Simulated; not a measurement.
## Electronic structure of H3S2Si (doublet) in real space

```xyz
6

Si   -0.0098   -0.4346   -1.2050
S    -1.2749    0.2363    1.6961
S     0.3613   -0.8080    0.8774
H    -1.3200   -0.9756   -1.6339
H     0.0912    1.0092   -1.5268
H    -0.6714    1.4300    1.8270
```

Level of theory: UKS BHLYP-D4/def2-SVP.

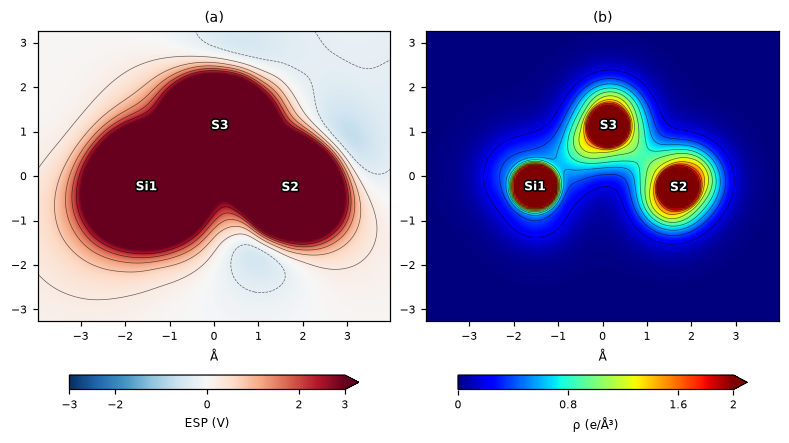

Figure 1. (a) molecular electrostatic potential; (b) total electron density on the plane of atoms Si1, S3 and S2.

Q: Describe what can be read from this map.

A:
- The section cuts through Si and S sites.
- S–S (2.11 Å): the density is about 0.87 e/Å³ at the midpoint.
- Si–S (2.15 Å): ρ is about 0.82 e/Å³ halfway.
- In this plane, outside the dense part of the molecule, the potential is most negative (−0.7 V) near S2.

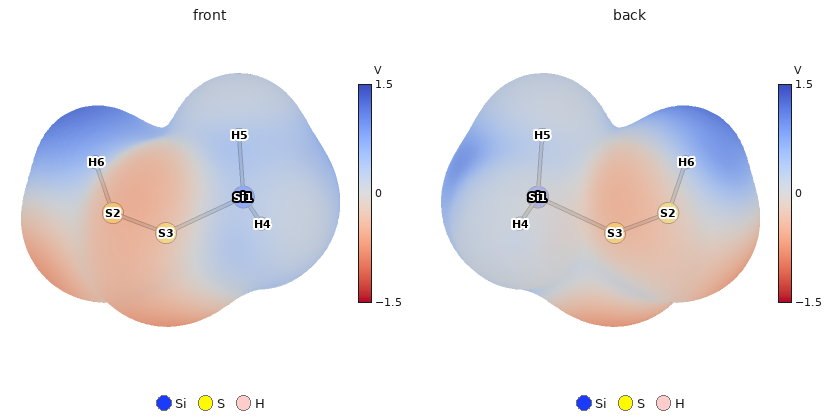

Figure 2. The electrostatic potential painted on the density surface at 0.001 e/bohr³, seen from the front and from behind; red is negative and blue positive.

Q: Which sites attract a positive test charge, and which a negative one?

A: A positive charge is drawn to the negative regions and a negative charge to the positive ones. The most negative region (about −0.7 V, or −16 kcal/mol for a unit charge) lies over S2 and S3, the most positive (about +1.1 V, or +25 kcal/mol for a unit charge) over H6.

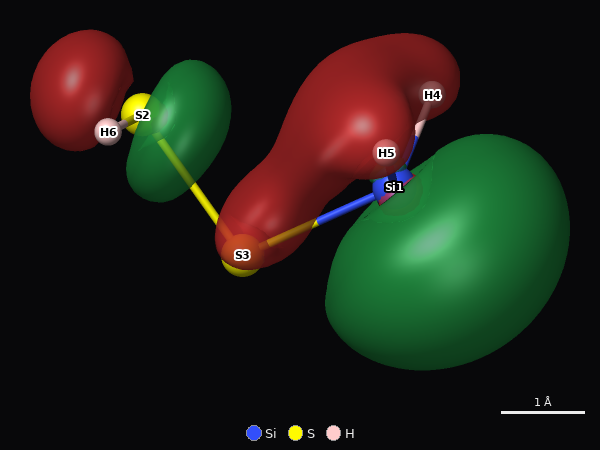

Figure 3. The LUMO (β) at ±0.1 Å⁻³ᐟ² (green and red are the two phases), seen from one side.

Q: Describe this orbital and give its energy.

A: Its weight (Hirshfeld) is mainly on Si1 (about 70 %), S2 (about 10 %) and S3 (about 10 %). Its energy is −2.06 eV.

The BHLYP-D4/def2-SVP relaxation behind this (6 atoms in its input) took 28 s of wall time on 2 threads of Arm Neoverse V2, with a peak memory of 0.18 GiB. Launch command: `dft run input.yaml --threads 2 --pin off --max-ram 3072MiB --backend cpu --events-out ev --progress --plain --runs-dir out`. The host was shared, so the time is rough. The program was a development build.
